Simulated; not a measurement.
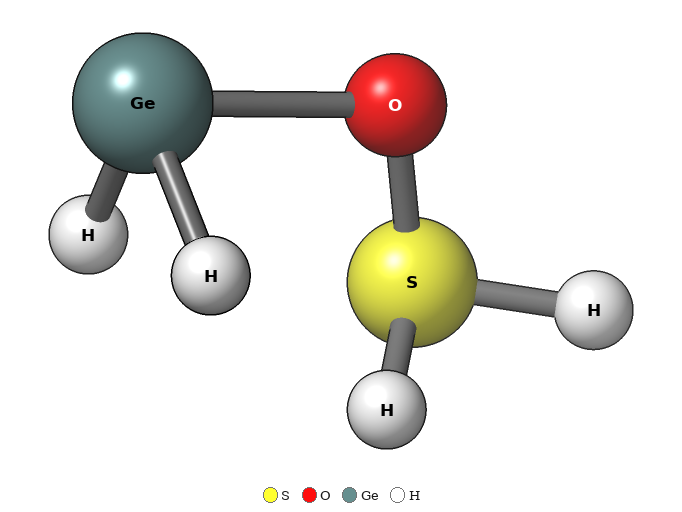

Ball-and-stick drawing of a structure.

Describe the molecule.

The molecule is GeH₄OS. This geometry has C1 symmetry. Coordination: 1 S trigonal pyramidal; 1 O bent; 1 Ge trigonal pyramidal.

More results for the same structure follow; atom numbers are the same in all pictures, views and colours differ. The geometry was computed by an optimisation with PBE0-D4/def2-TZVP. No frequency run is at hand to confirm it as a minimum.

Geometry

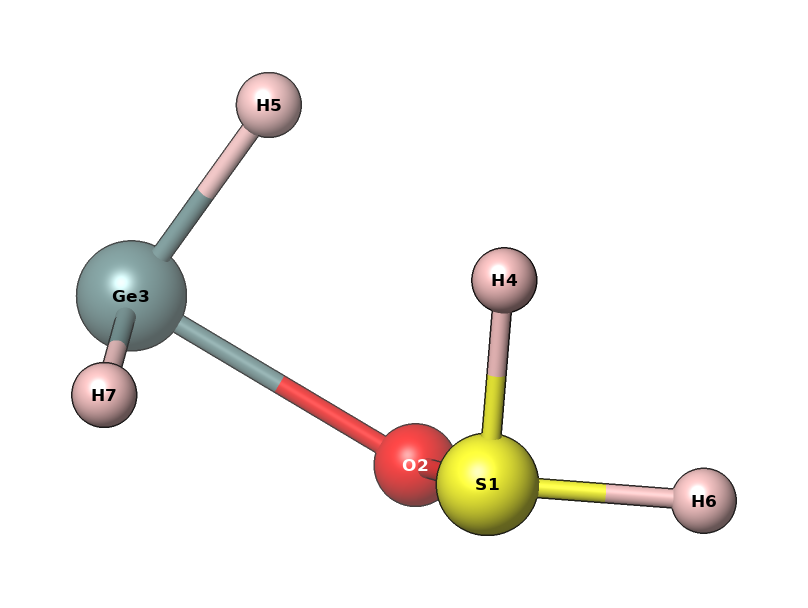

O2 lies behind S1. The molecule seen a little off the S1–O2 bond, S1 in front. Atoms fade into the background with distance from the viewer. No frequency run is at hand to confirm it as a minimum.

> What is the torsion angle H4–S1–O2–Ge3? The sign is positive where the front bond must turn clockwise to cover the back bond.

−58°, synclinal (gauche).

Electronic properties

No frequency run is at hand to confirm it as a minimum. Method: RKS B3LYP-D4/def2-TZVPP.

> Give the dispersion correction at this level.

−23.7 kJ/mol.

Dipole moment

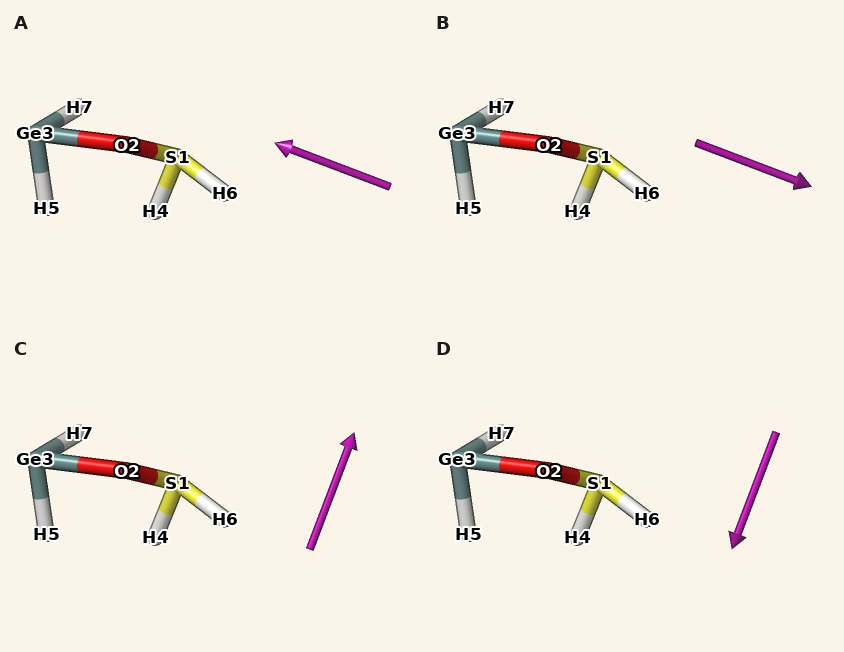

The same molecule four times, each with an arrow. No frequency run is at hand to confirm it as a minimum. Method: RKS PBE0-D4/def2-TZVP.

> Which arrow points along the dipole moment, from the negative to the positive end?

B. The dipole moment is 4.77 D; it points from the side of Ge3 to the side of H6 (the outermost atoms at the two ends).

Charges

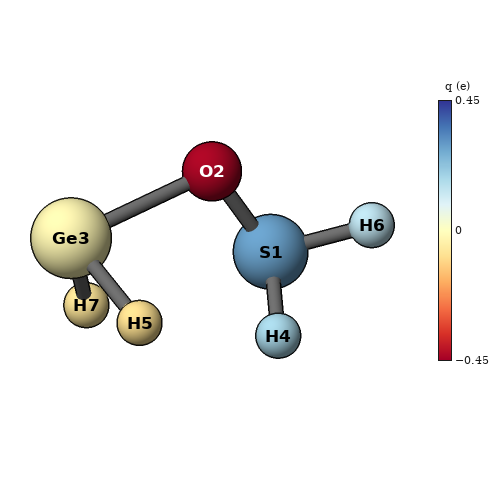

Atoms are coloured by their Mulliken charges. No frequency run is at hand to confirm it as a minimum. Method: RKS PBE0-D4/def2-TZVP.

> Which atom carries the highest charge (most positive or least negative)?

S1 (0.28 e).

> And the lowest?

O2 (−0.43 e).

List the Mulliken charges.

```csv
atom,value (e)
S1,0.28
O2,−0.43
Ge3,−0.02
H4,0.18
H5,−0.09
H6,0.14
H7,−0.07
```

Mulliken values depend strongly on the basis set and can even reverse the polarity of a bond.

Wall-clock times with 7 atoms in the input: B3LYP-D4/def2-TZVPP, 3.5 s; PBE0-D4/def2-TZVP, 39 s. They ran on 2 threads of Arm Neoverse V2. Launch command: `dft run in.yaml --threads 2 --pin off --events-out ev --progress --plain --max-ram 4352MiB`. The times give a sense of scale, and aren't a controlled comparison. The hosts were shared, so the times are rough. The program was a development build.
